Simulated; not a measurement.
# The band structure of 2H-MoOS monolayer

2H-MoOS monolayer, with a = 2.981 Å in the plane. The plot shows bands computed with PBE (a plane-wave cutoff of 420 eV and 18 × 18 × 1 k-points). Zero is the top of the valence band.

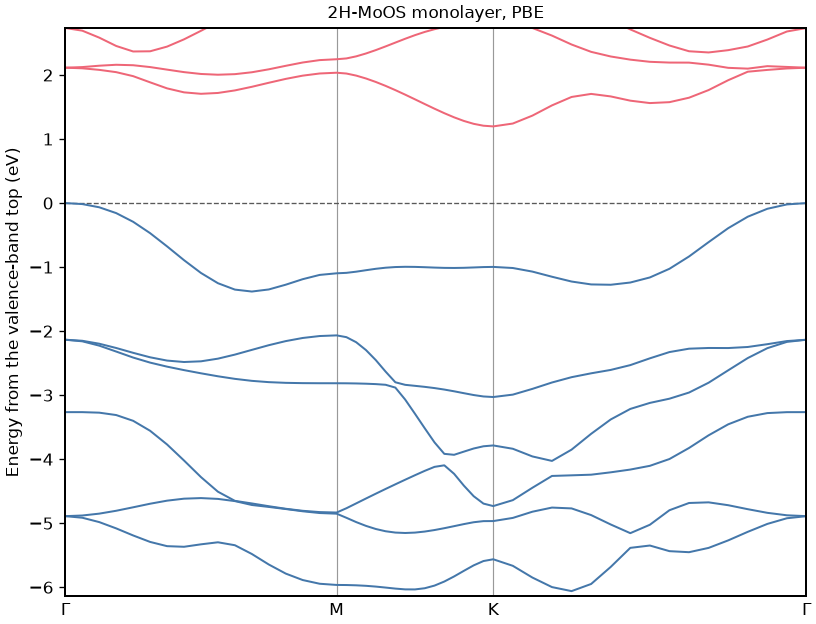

Along this path the valence-band top lies at Γ and the conduction-band bottom at K. That makes an indirect gap of 1.20 eV. Vertical transitions start at 2.11 eV, at Γ. The uppermost valence band stands alone and spans 1.4 eV. PBE as a rule gives too small a gap, so the measured one is probably larger. Spin–orbit coupling isn't included.

The run (SCF, bands and DOS, PBE-D3(BJ), MoSO, 3 atoms, k-mesh 18×18×1, cutoff 420 eV) took 8.6 s on 2 threads of Intel Xeon Platinum 8488C (Sapphire Rapids), shared host.
